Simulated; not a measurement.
# Work function of Hf(0001) under Mg

PBE in the unnamed code; the work function is that of the covered face.

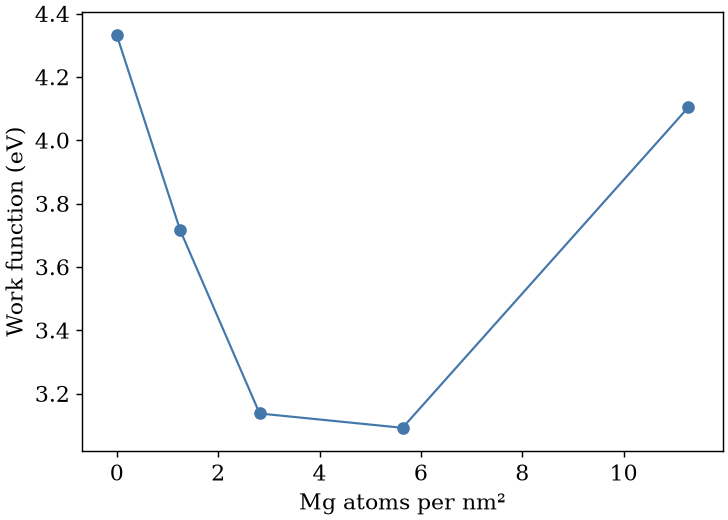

The clean face has 4.33 eV. With Mg the work function falls to 3.09 eV at 5.6 per nm², and then rises again to 4.10 eV. The change per atom is largest for the thinnest layers; as the atoms come closer their dipoles weaken each other. Mg was placed in fcc hollows in every run. Whether layers this dense form on the real surface, or with other sites, isn't tested.

| Mg per nm² | work function (eV) |
| --- | --- |
| 0.00 | 4.33 |
| 1.25 | 3.72 |
| 2.82 | 3.14 |
| 5.64 | 3.09 |
| 11.28 | 4.10 |

Values given without a source come from calculations.

Measured cost of this study's runs, whether or not they are used above (unnamed code, PBE, cutoff 420 eV), all on 4 threads of Arm Neoverse V1, shared host:

| run | formula | atoms | k-mesh | wall time |
| --- | --- | --- | --- | --- |
| relaxation of atoms | Hf | 4 | 12×12×1 | 33 s |
| relaxation of atoms | Hf36Mg | 37 | 4×4×1 | 31 min |
| relaxation of atoms and DOS | Hf16Mg | 17 | 6×6×1 | 6.6 min |
| relaxation of atoms and DOS | Hf8Mg | 18 | 6×6×1 | 29 min |
| relaxation of atoms | Hf4Mg | 5 | 12×12×1 | 34 s |
